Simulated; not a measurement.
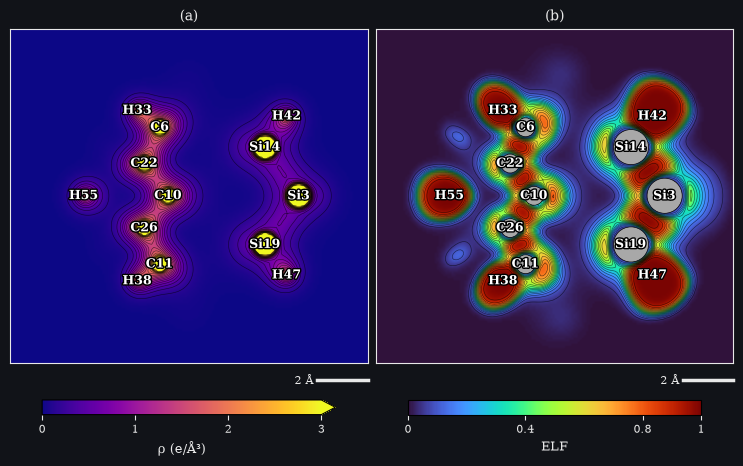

The picture shows: C₁₃H₃₀Si₁₃ (C26H30 bond sphere). (a) electron density; (b) electron localisation function on the plane of atoms Si14, Si3 and Si19. Grey discs cover the atomic cores in the ELF map.

Geometry: r2SCAN-D4/def2-SVP.

Computed with an electronic-structure code, RKS PBE0-D4/def2-SVP.

C₁₃H₃₀Si₁₃ (C26H30 bond sphere), 56 atoms.

Q: Interpret the plot.

A:
- The section cuts through Si, C and H sites.
- C–H (1.11 Å): ρ is about 1.8 e/Å³ halfway; the ELF climbs to about 1 towards the hydrogen, as it does in any bond to H; a covalent bond by its length.
- C–C (1.57 Å): ρ at the midpoint is about 1.5 e/Å³; the ELF peaks at about 0.95 between the atoms; a covalent bond.
- Si–Si (2.36 Å): ρ at the midpoint is about 0.61 e/Å³; the ELF peaks at about 1 between the atoms, as expected for a shared electron pair.
- Si–H (1.50 Å): ρ at the midpoint is about 0.74 e/Å³; the ELF climbs to about 1 towards the hydrogen.

Time and hardware: the PBE0-D4/def2-SVP single point behind this (56 atoms in its input) took 6.5 s (wall time) on one NVIDIA H100 GPU, with 2 threads of AMD EPYC 7R13. The host and GPU were shared with other jobs. The program was a development build.
